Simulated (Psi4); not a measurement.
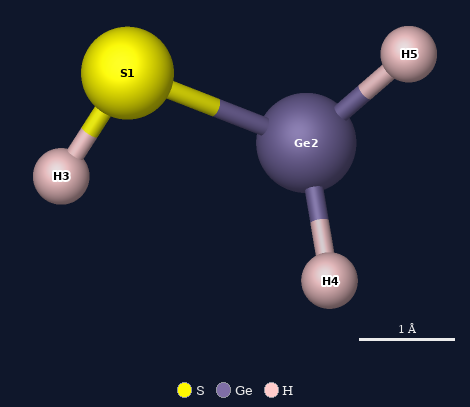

**Figure 1.** The structure (ball-and-stick view, seen on its broad side; atoms are numbered from 1 in the order of the input). Sticks mark near contacts. Bond lengths as drawn: Ge–H 1.55 Å, Ge–S 2.22 Å and H–S 1.34 Å.

Run report: GeH₃S, single-point calculation (part 1 of 2)

- system: GeH₃S, multiplicity 4, SMILES [SH][GeH2]
- method: OMP2/def2-TZVP, UHF (Psi4 1.11)

The run did not end well. The geometry is that of the parent species in another charge or spin state. The geometry comes from this level: PBE0-D4/def2-TZVP.

**Output**
```
:19:55:18,90 INFO     [psi4.driver.task_planner:259] PLANNING Atomic:  keywords={'D_CONVERGENCE': 1e-08, 'E_CONVERGENCE': 1e-09, 'MAXITER': 200, 'NUM_FROZEN_DOCC': 14, 'PUREAM': 1, 'REFERENCE': 'UHF', 'SCF_TYPE': 'PK', 'function_kwargs': {}}
:19:55:18,93 INFO     [psi4.driver.driver:531] Compute energy(): method=omp2, basis=def2-tzvp, molecule=default, nre=162.59502868243973

    h
    h
    h

    -----------------------------------------------------------------------

    Memory:     1.5 GiB
    Threads:    1
                ecpint, einsums, f̶o̶r̶t̶e̶, gauxc, gcp, g̶d̶m̶a̶, geometric, g̶p̶u̶_̶d̶f̶c̶c̶,
                i̶n̶t̶e̶g̶r̶a̶t̶o̶r̶x̶x̶, i̶p̶i̶, libefp, m̶d̶i̶, m̶p̶2̶d̶, m̶r̶c̶c̶, ooo,
                o̶p̶e̶n̶f̶e̶r̶m̶i̶o̶n̶p̶s̶i̶4̶, pcmsolver, p̶s̶i̶4̶f̶o̶c̶k̶c̶i̶, p̶s̶i̶x̶a̶s̶,
                p̶y̶e̶i̶n̶s̶u̶m̶s̶, r̶e̶s̶p̶, s̶i̶m̶i̶n̶t̶, s̶n̶s̶m̶p̶2̶,
                v̶2̶r̶d̶m̶_̶c̶a̶s̶s̶c̶f̶

   => Loading Basis Set <=

    Name: DEF2-TZVP
    Role: ORBITAL
    Keyword: BASIS

         ---------------------------------------------------------
                                   SCF
                              UHF Reference
                        1 Threads,   1525 MiB Core
         ---------------------------------------------------------

  ==> Geometry <==

    Molecular point group: c1
    Full point group: C1

    Geometry (in Angstrom), charge = 0, multiplicity = 4:

       Center              X                  Y                   Z               Mass
    ------------   -----------------  -----------------  -----------------  -----------------
         S            1.138600000000    -0.803200000000     0.659500000000    31.972071174400
         GE          -0.389500000000     0.679300000000     0.030100000000    73.921177761000
         H            0.246200000000    -1.778900000000     0.894600000000     1.007825032230
         H           -1.364100000000     0.019600000000    -0.978800000000     1.007825032230
         H            0.418600000000     1.809400000000    -0.646900000000     1.007825032230

  Running in c1 symmetry.

  Rotational constants: A =      1.02252  B =      0.14208  C =      0.13047 [cm^-1]
  Rotational constants: A =  30654.30932  B =   4259.55541  C =   3911.40319 [MHz]
  Nuclear repulsion =  162.595028682439732

  Charge       = 0
  Multiplicity = 4
  Electrons    = 51
  Nalpha       = 27
  Nbeta        = 24

  ==> Algorithm <==

  SCF Algorithm Type is PK.
  DIIS enabled.
  MOM disabled.
  Fractional occupation disabled.
  Guess Type is SAD.
  Energy threshold   = 1.00e-09
  Density threshold  = 1.00e-08
  Integral threshold = 1.00e-12

  ==> Primary Basis <==

  Basis Set: DEF2-TZVP
    Blend: DEF2-TZVP
    Number of shells: 41
    Number of basis functions: 103
    Number of Cartesian functions: 115
    Spherical Harmonics?: true
    Max angular momentum: 3

  ==> Integral Setup <==

  Using in-core PK algorithm.
   Calculation information:
      Number of atoms:                   5
      Number of AO shells:              41
      Number of primitives:             83
      Number of atomic orbitals:       115
      Number of basis functions:       103

      Integral cutoff                 1.00e-12
      Number of threads:                 1

  Performing in-core PK
  Using 28692092 doubles for integral storage.
  We computed 336149 shell quartets total.
  Whereas there are 371091 unique shell quartets.

  ==> DiskJK: Disk-Based J/K Matrices <==

    J tasked:                  Yes
    K tasked:                  Yes
    wK tasked:                  No
    Memory [MiB]:             1144
    Schwarz Cutoff:          1E-12

  Minimum eigenvalue in the overlap matrix is 5.2290461111E-03.
  Reciprocal condition number of the overlap matrix is 1.1307691436E-03.
    Using symmetric orthogonalization.

  ==> Pre-Iterations <==

  SCF Guess: Superposition of Atomic Densities via on-the-fly atomic UHF (no occupation information).

   -------------------------
    Irrep   Nso     Nmo
   -------------------------
     A        103     103
   -------------------------
    Total     103     103
   -------------------------

  ==> Iterations <==

                        Total Energy        Delta E     RMS |[F,P]|

   @UHF iter SAD: -2470.40412658500190   -2.47040e+03   0.00000e+00
   @UHF iter   1: -2472.92423981518687   -2.52011e+00   2.74773e-02 ADIIS/DIIS
   @UHF iter   2: -2473.35108692009135   -4.26847e-01   2.71495e-02 ADIIS/DIIS
   @UHF iter   3: -2474.42205938049801   -1.07097e+00   1.63625e-03 ADIIS/DIIS
   @UHF iter   4: -2474.43626750209432   -1.42081e-02   4.68009e-04 ADIIS/DIIS
   @UHF iter   5: -2474.43979235406505   -3.52485e-03   2.12151e-04 ADIIS/DIIS
   @UHF iter   6: -2474.44131548076030   -1.52313e-03   1.22041e-04 ADIIS/DIIS
   @UHF iter   7: -2474.44199989828894   -6.84418e-04   7.50400e-05 DIIS
   @UHF iter   8: -2474.44234968030287   -3.49782e-04   5.16745e-05 DIIS
   @UHF iter   9: -2474.44259763405671   -2.47954e-04   3.35814e-05 DIIS
   @UHF iter  10: -2474.44273633470948   -1.38701e-04   2.07857e-05 DIIS
   @UHF iter  11: -2474.44279401550830   -5.76808e-05   1.30764e-05 DIIS
   @UHF iter  12: -2474.44281646264290   -2.24471e-05   7.97285e-06 DIIS
   @UHF iter  13: -2474.44282487446389   -8.41182e-06   5.67618e-06 DIIS
   @UHF iter  14: -2474.44282863493572   -3.76047e-06   4.98759e-06 DIIS
   @UHF iter  15: -2474.44283303071006   -4.39577e-06   4.31189e-06 DIIS
   @UHF iter  16: -2474.44283889855797   -5.86785e-06   3.49841e-06 DIIS
   @UHF iter  17: -2474.44284525444755   -6.35589e-06   2.49873e-06 DIIS
   @UHF iter  18: -2474.44284809854616   -2.84410e-06   1.75121e-06 DIIS
   @UHF iter  19: -2474.44284946948892   -1.37094e-06   1.00189e-06 DIIS
   @UHF iter  20: -2474.44284971667184   -2.47183e-07   4.33751e-07 DIIS
   @UHF iter  21: -2474.44284973667936   -2.00075e-08   2.19571e-07 DIIS
   @UHF iter  22: -2474.44284974035281   -3.67345e-09   1.32748e-07 DIIS
   @UHF iter  23: -2474.44284974127822   -9.25411e-10   9.52521e-08 DIIS
   @UHF iter  24: -2474.44284974189850   -6.20275e-10   6.97836e-08 DIIS
   @UHF iter  25: -2474.44284974218999   -2.91493e-10   5.49130e-08 DIIS
   @UHF iter  26: -2474.44284974255879   -3.68800e-10   3.52108e-08 DIIS
   @UHF iter  27: -2474.44284974269340   -1.34605e-10   1.97007e-08 DIIS
   @UHF iter  28: -2474.44284974275615   -6.27551e-11   1.11026e-08 DIIS
   @UHF iter  29: -2474.44284974277207   -1.59162e-11   7.01696e-09 DIIS
  Energy and wave function converged.

  ==> Post-Iterations <==

   @Spin Contamination Metric:   3.173891759E-02
   @S^2 Expected:                3.750000000E+00
   @S^2 Observed:                3.781738918E+00
   @S   Expected:                1.500000000E+00
   @S   Observed:                1.500000000E+00

    Orbital Energies [Eh]
    ---------------------

    Alpha Occupied:

       1A   -405.206601     2A    -92.045680     3A    -52.115951
       4A    -46.204747     5A    -46.203096     6A    -46.201320
       7A     -9.051565     8A     -7.164165     9A     -6.745944
      10A     -6.731477    11A     -6.726143    12A     -5.141856
      13A     -5.138139    14A     -5.133658    15A     -1.612593
      16A     -1.609969    17A     -1.607945    18A     -1.606277
      19A     -1.605569    20A     -1.082667    21A     -0.731749
      22A     -0.620114    23A     -0.546508    24A     -0.516507
      25A     -0.458101    26A     -0.331776    27A     -0.142380

    Alpha Virtual:

      28A      0.090538    29A      0.156647    30A      0.163930
      31A      0.241196    32A      0.264807    33A      0.276729
      34A      0.291135    35A      0.301364    36A      0.319097
      37A      0.332397    38A      0.348826    39A      0.409235
      40A      0.432520    41A      0.457110    42A      0.538279
      43A      0.547873    44A      0.572138    45A      0.602226
      46A      0.607893    47A      0.622208    48A      0.664119
      49A      0.721978    50A      0.794615    51A      0.982685
      52A      1.066623    53A      1.074535    54A      1.091452
      55A      1.160200    56A      1.193551    57A      1.203058
      58A      1.239063    59A      1.264579    60A      1.361527
      61A      1.399852    62A      1.433592    63A      1.489436
      64A      1.567521    65A      1.650962    66A      1.679483
      67A      1.692700    68A      1.754870    69A      1.778832
      70A      1.833519    71A      1.885379    72A      1.958629
      73A      1.993738    74A      2.010972    75A      2.034092
      76A      2.083063    77A      2.148448    78A      2.185447
      79A      2.213378    80A      2.245641    81A      2.258234
      82A      2.389893    83A      2.427468    84A      2.538032
      85A      2.670408    86A      2.719766    87A      2.789140
      88A      2.865379    89A      2.907409    90A      3.028035
      91A      3.077102    92A      3.103455    93A      3.150772
      94A      3.218603    95A      3.302936    96A      4.331246
      97A      4.843073    98A      5.083532    99A      6.029736
     100A      9.434286   101A      9.548106   102A      9.727491
     103A     19.338419

    Beta Occupied:

       1A   -405.202040     2A    -92.031543     3A    -52.113148
       4A    -46.200673     5A    -46.199902     6A    -46.199588
       7A     -9.036371     8A     -7.153676     9A     -6.718463
      10A     -6.714154    11A     -6.700261    12A     -5.132108
      13A     -5.129612    14A     -5.126361    15A     -1.607527
      16A     -1.605557    17A     -1.603149    18A     -1.602879
      19A     -1.601356    20A     -0.964801    21A     -0.652360
      22A     -0.574124    23A     -0.456732    24A     -0.440323

    Beta Virtual:

      25A     -0.051765    26A      0.065233    27A      0.108031
      28A      0.161329    29A      0.189997    30A      0.201306
      31A      0.276135    32A      0.308542    33A      0.321077
      34A      0.324583    35A      0.342308    36A      0.353479
      37A      0.403342    38A      0.428472    39A      0.468639
      40A      0.493773    41A      0.512411    42A      0.582240
      43A      0.588685    44A      0.600915    45A      0.629577
      46A      0.660488    47A      0.688523    48A      0.714722
      49A      0.753464    50A      0.819787    51A      1.030067
      52A      1.107684    53A      1.111092    54A      1.148341
      55A      1.182778    56A      1.229342    57A      1.241503
      58A      1.280096    59A      1.297940    60A      1.415372
      61A      1.434246    62A      1.464776    63A      1.521241
      64A      1.599546    65A      1.671295    66A      1.711111
      67A      1.732033    68A      1.799885    69A      1.803127
      70A      1.867050    71A      1.922272    72A      1.984334
      73A      2.040146    74A      2.048859    75A      2.060752
      76A      2.095298    77A      2.163967    78A      2.197149
      79A      2.230309    80A      2.267432    81A      2.301786
      82A      2.412813    83A      2.446620    84A      2.555983
      85A      2.677804    86A      2.731585    87A      2.800569
      88A      2.872081    89A      2.919703    90A      3.047096
      91A      3.098330    92A      3.118545    93A      3.160523
      94A      3.232461    95A      3.314061    96A      4.365282
      97A      4.851882    98A      5.098787    99A      6.046082
     100A      9.476017   101A      9.556755   102A      9.742376
     103A     19.359477

    Final Occupation by Irrep:
              A
    DOCC [    24 ]
    SOCC [     3 ]
    NA   [    27 ]
    NB   [    24 ]

  @UHF Final Energy: -2474.44284974277207

   => Energetics <=

    Nuclear Repulsion Energy =            162.5950286824397324
    One-Electron Energy =               -3771.0265557207271740
    Two-Electron Energy =                1133.9886772955153447
    Total Energy =                      -2474.4428497427725233

  UHF NO Occupations:
  HONO-2 :   25  A 1.0000000
  HONO-1 :   26  A 1.0000000
  HONO-0 :   27  A 1.0000000
  LUNO+0 :   28  A 0.0067963
  LUNO+1 :   29  A 0.0049924
  LUNO+2 :   30  A 0.0024574
  LUNO+3 :   31  A 0.0008344

Computation Completed

Properties will be evaluated at   0.000000,   0.000000,   0.000000 [a0]

Properties computed using the SCF density matrix

 Multipole Moments:

 ------------------------------------------------------------------------------------
     Multipole            Electronic (a.u.)      Nuclear  (a.u.)        Total (a.u.)
```

The Psi4 run behind this (5 atoms in its input) lasted 2.6 min of wall time on one thread of Intel Xeon Platinum 8488C (Sapphire Rapids). The host was shared with other jobs.
